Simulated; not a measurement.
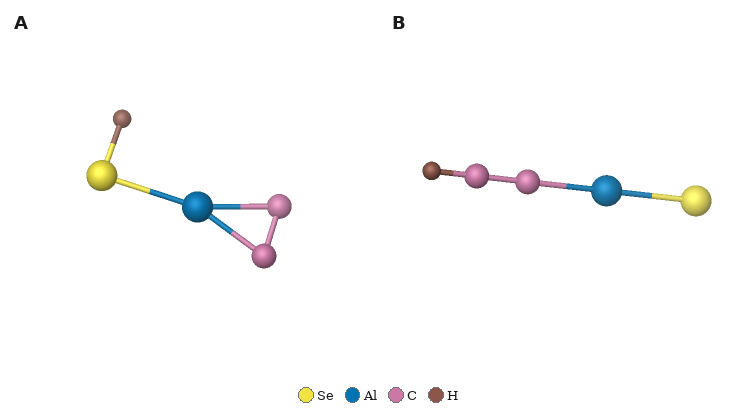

2 stationary structures of one formula. Geometries: PBE0-D4/def2-TZVP. Electronic energies: RHF-CCSD(T) (frozen core)/def2-TZVPP, without zero-point energy. No frequency run is at hand to confirm each as a minimum.

### Which structure is the most stable?

B is lowest (C∞v); A lies 42.2 kcal/mol above it (Cs).

Give E(B) − E(A) in kcal/mol at these levels too: r2SCAN-D4/def2-TZVPP; B3LYP-D4/def2-TZVPP; PBE0-D4/def2-TZVPP; PBE0-D4/def2-TZVP; PBE-D4/def2-TZVPP; RHF-CCSD(T) (frozen core)/def2-TZVPP; ωB97M-V/def2-TZVPP.

| level | E(B) − E(A) (kcal/mol) |
| --- | --- |
| r2SCAN-D4/def2-TZVPP | −43.4 |
| B3LYP-D4/def2-TZVPP | −46.5 |
| PBE0-D4/def2-TZVPP | −43.9 |
| PBE0-D4/def2-TZVP | −44.1 |
| PBE-D4/def2-TZVPP | −43.7 |
| RHF-CCSD(T) (frozen core)/def2-TZVPP | −42.2 |
| ωB97M-V/def2-TZVPP | −39.8 |

Run times: 14 timed runs behind this (inputs of 5 atoms) took 1.2 to 60 s of wall time each (median 2.6 s), on 2 threads of Intel Xeon Platinum 8559C. The hosts were shared, so the times are rough. The program was a development build.
